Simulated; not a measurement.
# BeS: properties of a relaxed candidate

Aim: for this structure of BeS, get the carriers' masses and repeat the electronic structure at other levels of theory.

Computed with an electronic-structure code (DFT PBE, scalar-relativistic, plane waves, PAW, unless a step names another level, unless a step's input says otherwise).

### 1 The structure to begin with

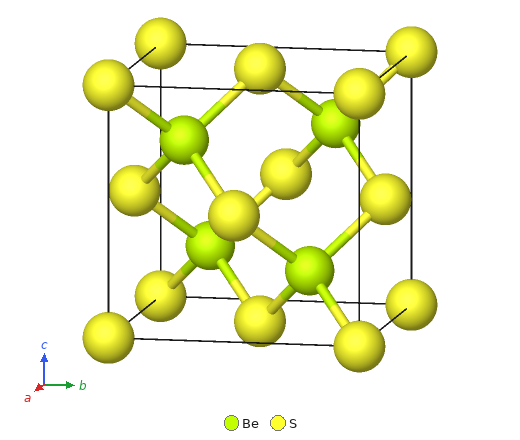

Start, viewed slightly off an axis; beryllium green, sulfur yellow. Atoms on the faces are drawn again on the opposite ones. The cell drawn here is the conventional one.

Structure file:

```xyz
2
Lattice="0.0000 2.4383 2.4383 2.4383 0.0000 2.4383 2.4383 2.4383 0.0000" Properties=species:S:1:pos:R:3 pbc="T T T"
Be    3.6574    3.6574    3.6574
S     0.0000    0.0000    0.0000
```

It is the end of an earlier relaxation with the same method, from a distorted copy of a database structure. At a tolerance of 0.02 Å it has space group F-43m (No. 216); it has 14.50 Å³/atom, an uncorrected energy of -1.07 eV/atom over the elements and, on its mesh, gap 3.15 eV.

### 2 Seeking the band edges over the whole zone

input.yaml

```yaml
crystal:
  lattice:
    - [0.0, 2.438279356, 2.438279356]
    - [2.438279356, 0.0, 2.438279356]
    - [2.438279356, 2.438279356, 0.0]
  atoms:
    - { symbol: Be, position: [0.75, 0.75, 0.75] }
    - { symbol: S, position: [0.0, 0.0, 0.0] }
basis:
  ecutwfc: 420
kpoints:
  mp_grid: { grid: [8, 8, 8] }
  band_path: { path: [VBM, CBM], npoints: 2 }
hamiltonian:
  xc: pbe
scf:
  occupations: { method: gaussian, width: 0.02 }
output:
  forces: false
  stress: false
  eigenvalues: true
checkpoint:
  read: start.run
  write: ck
  compress: false
  write_wavefunctions: false
  write_every: 100000
```

Started as:

```bash
> dft run input.yaml --threads 1 --pin off --max-ram 2048MiB --backend cpu --events-out ev --progress --plain --runs-dir out
```

What it wrote, cut to the lines that bear on the results:

```text
Warning: checkpoint.read: basis.xc_grid differs: saved 2, current 1 (points along each axis for each point of the dense box; where the key is left out runs that use forces, runs that use the stress, dielectric runs by a finite field, finite-displacement phonons, runs of [...]
Warning: RAYON_NUM_THREADS=1 ignored (pool sized by the plan → 1); use --threads N
[...]
Pseudopotentials: kind: paw
Pseudopotential: Be, paw, valence charge 2, recommended cutoff 420 eV (normal), Be.paw
Pseudopotential: S, paw, valence charge 6, recommended cutoff 420 eV (normal), S.paw
Functional definition: PBE
[...]
Crystal: 2 atoms, lattice volume = 28.992 Å³
Basis set: ecut = 420 eV, 537 PW (Γ)
Bands: 8, of which v1, the nominal top of the filled ones, is band 4 counted from 1 (3 counted from 0)
Symmetry: 24 space group operations
Space group: F-43m (ITA 216), of the structure as read, at distance tolerance 3.1e-5 Å
k-points: 29 of 512 (time reversal used)
[...]
SCF iter   1: F=—  HF=-996.965464 eV  |F-HF|=—  |Δ(HF+E_count)|=         —  Δρ=4.89e-6  dr2=7.25e-9  ethr=8.73e-7  ⟨swp⟩=2.2  Hψ=2545  notcnv=0
[...]
SCF iter   2: F=-996.965464 eV  HF=-996.965464 eV  |F-HF|=9.99e-11  |Δ(HF+E_count)|=   3.33e-8  Δρ=1.58e-6  dr2=4.58e-10  ethr=9.06e-11  ⟨swp⟩=4.8  Hψ=1028  notcnv=0
[...]
NSCF: frozen V_eff on 16 k-points
NSCF: frozen V_eff on 16 k-points
NSCF: frozen V_eff on 16 k-points
NSCF: frozen V_eff on 5 k-points
NSCF: frozen V_eff on 5 k-points
NSCF: frozen V_eff on 11 k-points
NSCF: frozen V_eff on 9 k-points
NSCF: frozen V_eff on 5 k-points
NSCF: frozen V_eff on 11 k-points
NSCF: frozen V_eff on 4 k-points
NSCF: frozen V_eff on 6 k-points
NSCF: frozen V_eff on 4 k-points
NSCF: frozen V_eff on 6 k-points
NSCF: frozen V_eff on 4 k-points
NSCF: frozen V_eff on 6 k-points
NSCF: frozen V_eff on 4 k-points
NSCF: frozen V_eff on 4 k-points
NSCF: frozen V_eff on 2 k-points
NSCF: frozen V_eff on 3 k-points
SCF converged after 2 iterations
Free energy (F): -996.965464 eV
[...]
E sigma→0 (E₀):  -996.965464 eV
Fermi energy:    6.725811 eV
[...]
--- Band table (eV; the first three rows and the last of 29) ---
  k-point 0: bands = ["-8.4296", "5.1530", "5.1530", "5.1530", "10.8112", "10.8112", "10.8112", "10.9023"]
[...]
```

Run time: 1.7 s. Hardware: 1 thread of Arm Neoverse V2, shared host; peak memory 0.24 GiB.

start.run is the saved state of the run that this one goes on from.

### 3 Eigenvalues a small step from each edge

input.yaml

```yaml
crystal:
  lattice:
    - [0.0, 2.438279356, 2.438279356]
    - [2.438279356, 0.0, 2.438279356]
    - [2.438279356, 2.438279356, 0.0]
  atoms:
    - { symbol: Be, position: [0.75, 0.75, 0.75] }
    - { symbol: S, position: [0.0, 0.0, 0.0] }
basis:
  ecutwfc: 420
kpoints:
  mp_grid: { grid: [8, 8, 8] }
hamiltonian:
  xc: pbe
scf:
  occupations: { method: gaussian, width: 0.02 }
output:
  forces: false
  stress: false
  eigenvalues: true
  eigenstates:
    kpoints:
      - [0.0, 0.0, 0.0]
      - [0.0, 0.007761284, 0.007761284]
      - [0.0, -0.007761284, -0.007761284]
      - [0.007761284, 0.0, 0.007761284]
      - [-0.007761284, 0.0, -0.007761284]
      - [0.007761284, 0.007761284, 0.0]
      - [-0.007761284, -0.007761284, 0.0]
      - [0.005488057, 0.005488057, 0.010976113]
      - [-0.005488057, -0.005488057, -0.010976113]
      - [0.005488057, 0.010976113, 0.005488057]
      - [-0.005488057, -0.010976113, -0.005488057]
      - [0.010976113, 0.005488057, 0.005488057]
      - [-0.010976113, -0.005488057, -0.005488057]
      - [0.008961959, 0.008961959, 0.008961959]
      - [-0.008961959, -0.008961959, -0.008961959]
      - [0.0, 0.5, 0.5]
      - [0.0, 0.507761284, 0.507761284]
      - [0.0, 0.492238716, 0.492238716]
      - [0.007761284, 0.5, 0.507761284]
      - [-0.007761284, 0.5, 0.492238716]
      - [0.007761284, 0.507761284, 0.5]
      - [-0.007761284, 0.492238716, 0.5]
      - [0.005488057, 0.505488057, 0.510976113]
      - [-0.005488057, 0.494511943, 0.489023887]
      - [0.005488057, 0.510976113, 0.505488057]
      - [-0.005488057, 0.489023887, 0.494511943]
      - [0.010976113, 0.505488057, 0.505488057]
      - [-0.010976113, 0.494511943, 0.494511943]
      - [0.008961959, 0.508961959, 0.508961959]
      - [-0.008961959, 0.491038041, 0.491038041]
    e_range: [-4.645698, 4.645698]
checkpoint:
  read: start.run
  write: ck
  compress: false
  write_wavefunctions: false
  write_every: 100000
```

Started as:

```bash
> dft run input.yaml --threads 1 --pin off --max-ram 2048MiB --backend cpu --events-out ev --progress --plain --runs-dir out
```

What it wrote:

```text
Warning: checkpoint.read: basis.xc_grid differs: saved 2, current 1 (points along each axis for each point of the dense box; where the key is left out runs that use forces, runs that use the stress, dielectric runs by a finite field, finite-displacement phonons, runs of phonons.displacement_patterns under a GGA or a meta-GGA, phonons by method: dfpt, dielectric runs by the response, runs on support functions, runs on PAW files under a meta-GGA or a hybrid on one, runs at kind: all_electron or under a hybrid on a GGA, runs under a text's formulas of a gradient, and runs on PAW files that evaluate rPW86 or Becke's exchange or LYP's correlation can take a finer level, which can go by the root key accuracy; a number is taken as typed: the saved number, typed, holds this deck to the state's level, where the deck is accepted there); the SCF iterates at this deck's level from the saved density; a trajectory continued from that state goes on on another energy surface; basis.xc_grid: 2, typed and accepted, keeps it on the saved one
Warning: RAYON_NUM_THREADS=1 ignored (pool sized by the plan → 1); use --threads N
Engine: dft, aarch64-unknown-linux-gnu
[... 4 set-up lines as earlier in the session ...]
  parameter kappa = 0.804
  parameter beta = 0.06672455060314922
  exchange = pbe_x(kappa = kappa, mu = beta*pi^2/3)
  correlation = pbe_c(beta = beta)
Crystal: 2 atoms, lattice volume = 28.992 Å³
Basis set: ecut = 420 eV, 537 PW (Γ)
Bands: 8, of which v1, the nominal top of the filled ones, is band 4 counted from 1 (3 counted from 0)
[... 2 set-up lines as earlier in the session ...]
k-points: 29 of 512 (time reversal used)
Non-local potential: Be, projectors of the file, l = 0: 2, l = 1: 2, l = 2: 1
Non-local potential: S, projectors of the file, l = 0: 2, l = 1: 2, l = 2: 2
PAW form: soft (Blöchl's): semilocal exchange-correlation on the pseudo side does not see the compensation charge
PAW one-centre angular grid: Be, 110 points (default); XC on 64 Gauss nodes
PAW one-centre angular grid: S, 110 points (default); XC on 64 Gauss nodes
Initial density: read from a saved state, or passed on in memory by an earlier SCF of this step, an earlier step, the calling program or the single point that the run made first
Initial wavefunctions: pseudopotential atomic-orbital guess
Functional: x = pbe(κ = 0.804, μ = 0.2195149727645171), c = pbe(β = 0.06672455060314922)
iter 1 solved again at ethr=8.73e-7 eV; its pass at ethr=3.10e-3 eV (dr2=6.98e-5 eV) is discarded
SCF iter   1: F=—  HF=-996.965464 eV  |F-HF|=—  |Δ(HF+E_count)|=         —  Δρ=4.89e-6  dr2=7.25e-9  ethr=8.73e-7  ⟨swp⟩=2.2  Hψ=2545  notcnv=0
eigensolver tolerance schedule: the retry pair's looser diagonalisation over-reported the residual by 9627.54 of it (diagonalisation noise at an unbounded share of the residual, at the tolerance the schedule requests for it); recorded, not acted on — ethr = c·dr2/N_el stays at c = 1.0e-1
preconditioner: auto → none  [insulator: Δε(μ)=3.146 eV  Ē_g=12.696 eV  σ=0.020 eV  W_gap=1.00  n_scr=0 (ndim 8)  ℏωp=19.5 eV  f_vac=0.000  D(μ)=0.00/eV (n_scr^D=0)  ε∞_Penn≈3.4]
SCF iter   2: F=-996.965464 eV  HF=-996.965464 eV  |F-HF|=9.99e-11  |Δ(HF+E_count)|=   3.33e-8  Δρ=1.58e-6  dr2=4.58e-10  ethr=9.06e-11  ⟨swp⟩=4.8  Hψ=1028  notcnv=0
SCF 1 converged in 2 iterations: F = -996.965464 eV  dr2 = 4.58e-10
NSCF: frozen V_eff on 30 k-points
SCF converged after 2 iterations
Free energy (F): -996.965464 eV
Harris-Foulkes:  -996.965464 eV  (|F-HF|=9.99e-11)
Internal energy: -996.965464 eV  (E = F + TS)
E sigma→0 (E₀):  -996.965464 eV
Fermi energy:    6.725811 eV
--- Per-component energies (eV) ---
  E_band       = 0.451806
  E_kinetic    = 127.842265
  E_local      = -117.481701  (includes V_loc(G=0)·N_el)
  E_nonlocal   = 32.720580
  E_hartree    = 36.184712
  E_xc         = -117.131699
  E_vxc        = -108.600070  (∫ρ·V_xc dr)
  E_paw        = -659.917560  (= ΣΔE_a)
  E_vpaw       = -6.398839  (= ΣTr[D̂ρ^β])
  E_aug_tail   = 0.000001  (compensation charges beyond the density's cutoff)
  E_ewald      = -299.182062
  E_smearing   = -0.000000  (= −TS)
  E_closure    = -0.000000  (closes the sum)
  Σ components = -996.965464   (vs F -996.965464, Δ=0.00e0)
--- Band table (eV; the first three rows and the last of 29) ---
  k-point 0: bands = ["-8.4296", "5.1530", "5.1530", "5.1530", "10.8112", "10.8112", "10.8112", "10.9023"]
  k-point 1: bands = ["-8.2562", "3.9714", "4.9590", "4.9590", "10.7090", "11.1587", "11.1587", "12.1983"]
  k-point 2: bands = ["-7.7795", "1.9032", "4.5705", "4.5705", "10.6477", "11.6940", "11.6940", "14.2930"]
  k-point 28: bands = ["-6.2856", "0.9624", "1.3715", "1.8858", "11.5988", "13.2192", "13.5204", "13.8852"]
```

Wall time 1.1 s (1 thread of Arm Neoverse V2, shared host); peak memory 0.24 GiB.

The search puts the valence top at k = (0.000, 0.000, 0.000) and the conduction bottom at (0.000, 0.500, 0.500), 3.15 eV apart.

Effective masses from the curvature, by central differences over 0.02 1/Å, in electron masses along Cartesian directions (n/a: flat, of the wrong sign, or not an extremum):

```tsv
carrier	band	x	y	z	[110]	[101]	[011]	[111]
hole	4	0.57	0.57	0.57	4.33	4.33	4.33	1.36
hole	3	0.57	0.57	0.57	0.57	0.57	0.57	1.36
hole	2	0.34	0.34	0.34	0.22	0.22	0.22	0.20
electron	5	0.84	0.29	0.29	0.43	0.43	0.29	0.37
```

(Part 1 of 2 ends here.)
